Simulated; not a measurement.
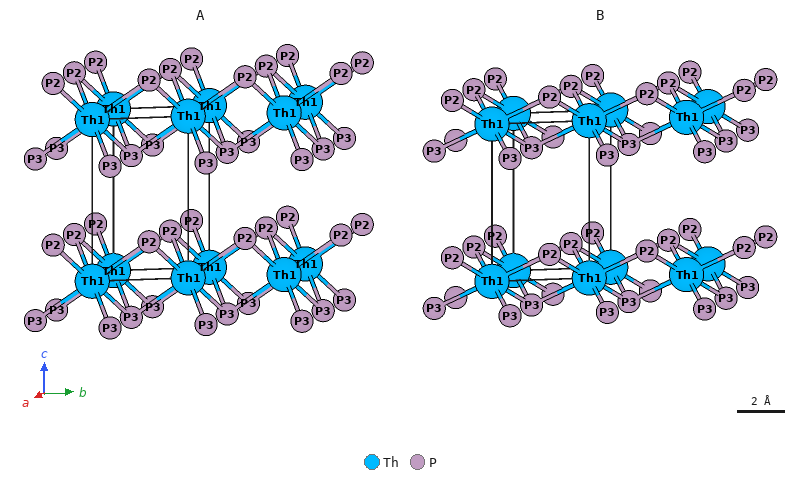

Two geometries of a crystal of ThP₂ (built on the CdI2 type) (coarse preliminary run), drawn at one scale. One is the start of a relaxation, the other its converged end. Style: ball-and-stick. Shown: the cell of the calculation, repeated 1 × 2 × 1 with one cell outlined, slightly off an axis.

These are results of DFT PBEsol, scalar-relativistic, plane waves, PAW, not measurements. Set-up: plane-wave cutoff 420 eV; k-point mesh 6 × 6 × 4; occupations gaussian; smearing width 0.05 eV; no spin polarisation; cell relaxed at fixed volume; force threshold 0.04 eV/Å; at most 40 steps.

Q: Which of the two is the end point?

A: Structure B is the relaxed one. The largest moves relative to the cell, 0.49 Å, are those of P2 and P3. P3 goes along +c. Th stays in place. The drawn cell changes at constant volume: a = b 4.333 → 4.393 Å (+1.4 %), c 6.989 → 6.798 Å (−2.7 %). Among the contacts that change: Th1–P2 3.059 → 2.817 Å. Bond angles that change, for instance: P2–Th1–P3 89.8° → 77.5°, Th1–P2–Th1 90.2° → 102.5°, P2–Th1–P2 90.2° → 102.5°. The space group stays P-3m1 (No. 164). Over 5 accepted moves (6 points after the start) the energy falls by 0.905 eV per cell of the calculation. Largest force component: 1.7 eV/Å at the start, 0.019 eV/Å at the end. The pressure goes from −9.32 to −0.67 GPa. At 1 point the geometry stayed and the basis and grid were re-selected for the new cell (energy shift of 0.1 meV per cell of the calculation at most each time).

Timing: the PBEsol fixed-volume relaxation behind this (3 atoms in its input) took 20 s of wall time on 4 threads (processor not recorded). The command was `dft run input.yaml --threads 4 --pin off --max-ram 4096MiB --backend cpu --events-out ev --progress --plain --runs-dir out`. The program was a development build.
